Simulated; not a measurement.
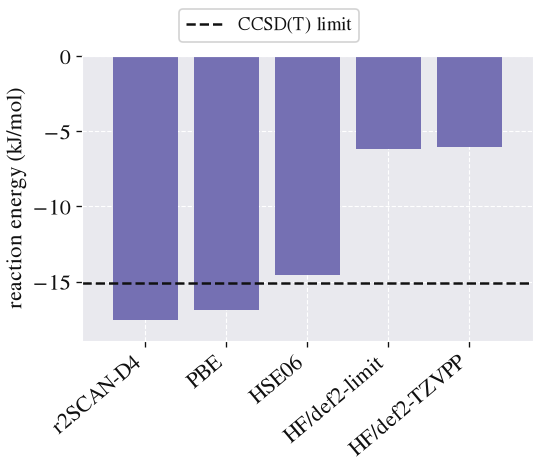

Electronic reaction energy of C₂H₇BO (BOCC) + SiH₄ ([SiH4]) → CH₇BOSi (BOC[SiH3]) + CH₄ (C) (SMILES in brackets) at several levels (functionals in def2-TZVPP unless a basis is named), isolated molecules at PBE0-D4 triple-zeta geometries, minima by their frequencies, no zero-point or thermal terms. The line is frozen-core CCSD(T) at the basis limit (MP2 extrapolated from triple and quadruple zeta, plus CCSD(T) less MP2 in a smaller set). No dispersion term is added to PBE and HSE06.

**What range do the values span, the line included?**

From −17.5 kJ/mol (r2SCAN-D4) to −6.0 kJ/mol (HF/def2-TZVPP).

**Give the values.**

| level | kJ/mol | less CCSD(T) limit |
| --- | --- | --- |
| r2SCAN-D4 | −17.5 | −2.4 |
| PBE | −16.9 | −1.8 |
| HSE06 | −14.6 | 0.6 |
| HF/def2-limit | −6.2 | 9.0 |
| HF/def2-TZVPP | −6.0 | 9.1 |
| CCSD(T) limit | −15.1 | 0.0 |

Caveats: one conformer of each flexible molecule.
